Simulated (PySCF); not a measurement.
Run report: C$_{7}$H$_{7}$Cl$_{3}$Si, NMR shielding calculation

- system: C$_{7}$H$_{7}$Cl$_{3}$Si
- method: GIAO KT2/pcSseg-1 NMR shielding, non-relativistic, gas phase (PySCF 2.14.0)

The geometry comes from this level: PBE0-D3(BJ)/def2-SVP. Figures and captions count atoms from 1; the log counts them from 0 in places.

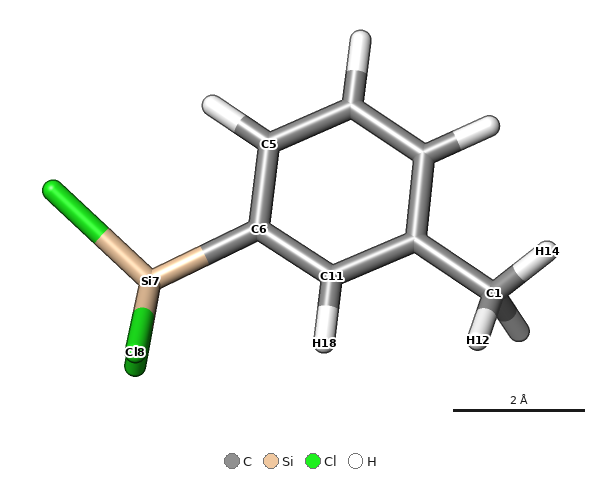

The structure as given in the input (stick view, seen at a tilt; atoms are numbered from 1 in the order of the input). Bond lengths as drawn: Cl–Si 2.05 Å, C–C 1.39 to 1.50 Å, C–H 1.09 to 1.10 Å and C–Si 1.85 Å.

**Input**
```
{"job": {"kind": "nmr", "xc": "KT2", "basis": "pcSseg-1", "pop": false}, "charge": 0, "multiplicity": 1}
C     -4.308663    -0.477584    -0.025724
C     -3.042479     0.262648    -0.342625
C     -3.073532     1.524182    -0.950335
C     -1.900474     2.224124    -1.221221
C     -0.664828     1.676691    -0.885729
C     -0.606921     0.417032    -0.275739
Si     1.004634    -0.324740     0.243989
Cl     1.046011    -2.333290    -0.183409
Cl     1.296788    -0.124840     2.266699
Cl     2.574075     0.590287    -0.708651
C     -1.795821    -0.278944    -0.017591
H     -4.161082    -1.566092    -0.073037
H     -4.655766    -0.238478     0.993354
H     -5.118223    -0.209285    -0.719346
H     -4.038169     1.962605    -1.221134
H     -1.949809     3.203188    -1.703673
H      0.254709     2.224047    -1.106308
H     -1.755269    -1.272311     0.440062
```

The first line tells a small driver script what to run in PySCF; the rest is the geometry in Å.

**Log**
```
coarse grid: 18440 points
cycle   1  E = -1958.6074118027  dE =  1.377e+00  |g| = 6.478e-01  |ddm| = 4.458e+00
cycle   2  E = -1958.4766523295  dE =  1.308e-01  |g| = 9.576e-01  |ddm| = 1.886e+00
cycle   3  E = -1958.7080207135  dE = -2.314e-01  |g| = 1.752e-01  |ddm| = 1.308e+00
cycle   4  E = -1958.7149945134  dE = -6.974e-03  |g| = 7.910e-02  |ddm| = 2.930e-01
cycle   5  E = -1958.7166942097  dE = -1.700e-03  |g| = 2.214e-02  |ddm| = 1.060e-01
cycle   6  E = -1958.7168208462  dE = -1.266e-04  |g| = 6.874e-03  |ddm| = 2.869e-02
cycle   7  E = -1958.7168326888  dE = -1.184e-05  |g| = 2.030e-03  |ddm| = 8.736e-03
cycle   8  E = -1958.7168336676  dE = -9.788e-07  |g| = 6.076e-04  |ddm| = 2.488e-03
final grid: 163224 points
cycle   9  E = -1958.7643346004  dE = -3.266e-04  |g| = 2.855e-02  |ddm| = 1.509e-01
cycle  10  E = -1958.7642066473  dE =  1.280e-04  |g| = 3.072e-02  |ddm| = 6.483e-02
cycle  11  E = -1958.7644197353  dE = -2.131e-04  |g| = 9.616e-03  |ddm| = 5.421e-02
cycle  12  E = -1958.7644410193  dE = -2.128e-05  |g| = 4.126e-03  |ddm| = 1.550e-02
cycle  13  E = -1958.7644462582  dE = -5.239e-06  |g| = 5.933e-04  |ddm| = 5.277e-03
cycle  14  E = -1958.7644463463  dE = -8.818e-08  |g| = 1.584e-04  |ddm| = 7.777e-04
cycle  15  E = -1958.7644463521  dE = -5.716e-09  |g| = 5.167e-05  |ddm| = 1.884e-04
cycle  16  E = -1958.7644463527  dE = -6.044e-10  |g| = 2.191e-05  |ddm| = 7.643e-05
```

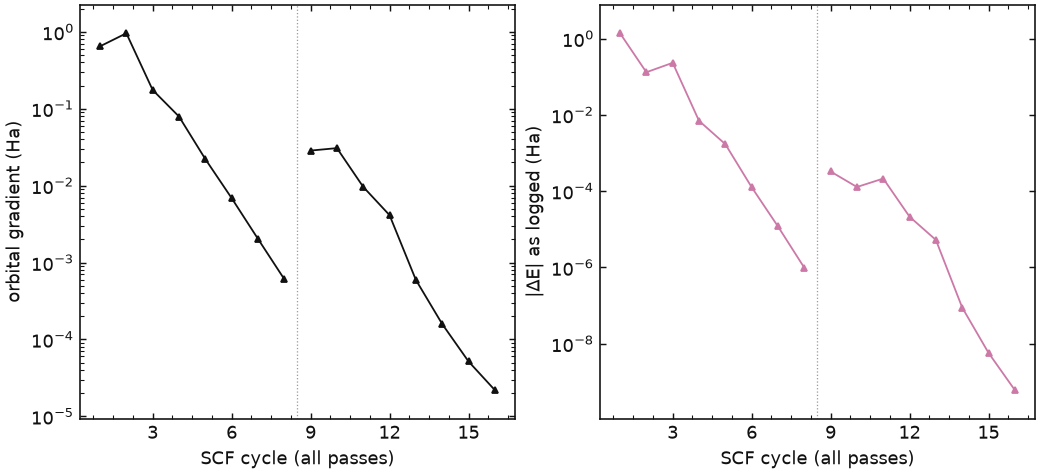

Convergence of the self-consistent field: orbital gradient and size of the energy change against the SCF cycle. The dotted line marks the change from a coarse to the final integration grid. The first 8 cycles use a coarse grid, the final grid takes over at cycle 9, and the field converges after 16 cycles in all.

```
converged SCF energy = -1958.7644463527

GIAO shielding tensors (ppm)
atom      isotropic    diamagn.    paramagn.     s11        s22        s33       span
  0 C      159.847     243.917     -84.070    138.000    154.038    187.504     49.504
  1 C       49.724     262.027    -212.304    -44.066     22.152    171.084    215.150
  2 C       55.263     250.797    -195.534    -40.688     48.160    158.319    199.007
  3 C       60.280     254.608    -194.328    -39.550     50.701    169.690    209.240
  4 C       58.785     252.835    -194.050    -40.242     43.139    173.456    213.698
  5 C       54.763     263.526    -208.762    -19.492     18.430    165.352    184.844
  6 Si     336.263     881.168    -544.905    315.442    334.655    358.692     43.249
  7 Cl     784.833    1151.138    -366.305    661.861    744.197    948.440    286.580
  8 Cl     750.192    1150.698    -400.505    638.698    703.274    908.606    269.908
  9 Cl     808.247    1150.876    -342.629    673.649    796.194    954.898    281.249
 10 C       55.189     256.276    -201.087    -41.373     46.966    159.973    201.346
 11 H       28.899      27.799       1.100     23.699     29.133     33.865     10.166
 12 H       28.499      25.689       2.811     25.036     25.899     34.563      9.526
 13 H       29.001      24.771       4.230     24.115     28.080     34.806     10.691
 14 H       24.066      29.773      -5.707     20.399     24.239     27.559      7.160
 15 H       24.051      28.996      -4.945     20.228     25.163     26.761      6.533
 16 H       23.888      32.889      -9.001     18.519     23.010     30.134     11.615
 17 H       23.891      35.428     -11.537     18.595     21.403     31.675     13.080
```

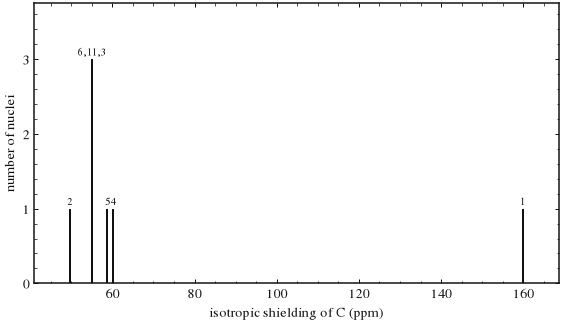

Isotropic shieldings of the carbon nuclei in this fixed geometry, labelled by atom number; shielding grows to the right, so chemical shift grows to the left. The least shielded is C2 (49.7 ppm), the most shielded C1 (159.8 ppm).

**Summary**

```json
{"quantity": "outcome", "value": "converged"}
{"quantity": "total energy", "value": "−1958.764446 hartree"}
{"quantity": "HOMO", "value": "−6.57 eV"}
{"quantity": "LUMO", "value": "−2.15 eV"}
{"quantity": "dipole moment", "value": "3.40 D"}
{"quantity": "isotropic shielding, C", "value": "49.7 to 159.8 ppm"}
{"quantity": "isotropic shielding, Si", "value": "336.3 ppm"}
{"quantity": "isotropic shielding, Cl", "value": "750.2 to 808.2 ppm"}
{"quantity": "isotropic shielding, H", "value": "23.9 to 29.0 ppm"}
{"quantity": "hardware", "value": "8 threads of Intel Xeon @ 2.50GHz (Skylake/Cascade Lake), 32 GiB of memory available, shared host"}
{"quantity": "wall time", "value": "35 s (CPU time 2.9 min)"}
{"quantity": "peak memory", "value": "3.6 GiB"}
```
